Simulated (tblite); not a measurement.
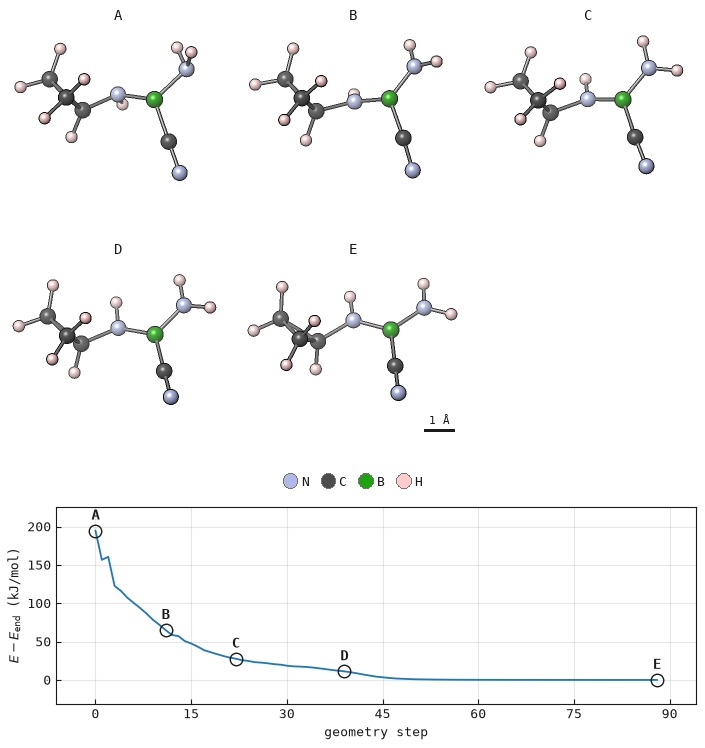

Frames of a relaxation of C4H8BN3, marked on the history of the run. Style: ball-and-stick. Shown at a tilt.

Computed with GFN2-xTB geometry optimisation, gas phase (tblite 0.8.0). 

> Describe the path.

After 88 geometry steps the energy has fallen by 194.6 kJ/mol. The largest moves after the best rigid fit, 1.53 Å, are those of H atoms. By element the largest moves are H 1.53 Å, N 1.10 Å, C 0.60 Å, B 0.20 Å. Some distances before and after: B–N 1.517 → 1.402 Å, B–N 1.483 → 1.404 Å, H–N 1.075 → 1.005 Å, C–H 1.129 → 1.078 Å. Among the angles between lasting bonds that change: B–N–H 109.3° → 123.4°, B–N–H 112.3° → 123.3°, H–N–H 102.8° → 113.3°. From step 0 to 11: an H atom moves most (0.49 Å), energy −129.7 kJ/mol. From step 11 to 22: an H atom moves most (0.56 Å), energy −37.3 kJ/mol. From step 22 to 39: an H atom moves most (0.44 Å), energy −16.4 kJ/mol. From step 39 to 88: H atoms move most (0.42 Å), energy −11.2 kJ/mol.

```json
{"step": "0", "E − E(0), kJ/mol": "0.00"}
{"step": "1", "E − E(0), kJ/mol": "-38.06"}
{"step": "2", "E − E(0), kJ/mol": "-34.08"}
{"step": "3", "E − E(0), kJ/mol": "-72.15"}
{"step": "4", "E − E(0), kJ/mol": "-78.63"}
{"step": "5", "E − E(0), kJ/mol": "-87.50"}
{"step": "6", "E − E(0), kJ/mol": "-94.25"}
{"step": "7", "E − E(0), kJ/mol": "-100.90"}
{"step": "8", "E − E(0), kJ/mol": "-108.11"}
{"step": "9", "E − E(0), kJ/mol": "-116.16"}
{"step": "10", "E − E(0), kJ/mol": "-122.64"}
{"step": "14", "E − E(0), kJ/mol": "-143.97"}
{"step": "18", "E − E(0), kJ/mol": "-158.34"}
{"step": "22", "E − E(0), kJ/mol": "-167.01"}
{"step": "26", "E − E(0), kJ/mol": "-172.06"}
{"step": "31", "E − E(0), kJ/mol": "-176.90"}
{"step": "35", "E − E(0), kJ/mol": "-179.41"}
{"step": "39", "E − E(0), kJ/mol": "-183.45"}
{"step": "43", "E − E(0), kJ/mol": "-188.97"}
{"step": "47", "E − E(0), kJ/mol": "-192.72"}
{"step": "51", "E − E(0), kJ/mol": "-193.88"}
{"step": "55", "E − E(0), kJ/mol": "-194.27"}
{"step": "59", "E − E(0), kJ/mol": "-194.44"}
{"step": "63", "E − E(0), kJ/mol": "-194.50"}
{"step": "67", "E − E(0), kJ/mol": "-194.55"}
{"step": "72", "E − E(0), kJ/mol": "-194.59"}
{"step": "76", "E − E(0), kJ/mol": "-194.60"}
{"step": "80", "E − E(0), kJ/mol": "-194.61"}
{"step": "84", "E − E(0), kJ/mol": "-194.62"}
{"step": "88", "E − E(0), kJ/mol": "-194.63"}
```

Run time: the GFN2-xTB geometry optimisation behind this (16 atoms in its input) needed 0.85 s of wall time on one thread of Arm Neoverse N1, with a peak memory of 0.18 GiB. The host was shared with other jobs, which can slow a run.
